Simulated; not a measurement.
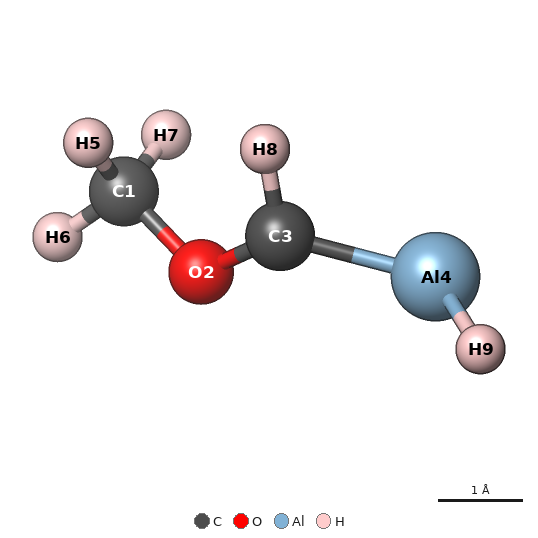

Orthographic view with a scale bar. Computed geometry: PBE0-D4/def2-TZVP optimisation. No frequency run is at hand to confirm it as a minimum.

Give an XYZ file in the frame of the picture: x to the right, y up, z towards the viewer, origin at the mean of the atomic positions.

```xyz
9
C2H5AlO
C   -1.30   0.35  -0.78
O   -0.38  -0.61  -0.29
C    0.56  -0.18   0.54
Al   2.41  -0.66   0.58
H   -1.73   0.93   0.04
H   -2.09  -0.19  -1.30
H   -0.80   1.03  -1.48
H    0.38   0.86   0.88
H    2.95  -1.53   1.82
```

Cost: the PBE0-D4/def2-TZVP run behind this (9 atoms in its input) took 42 s (wall time) on 2 threads of Arm Neoverse V2. The host was shared with other jobs. The program was a development build.
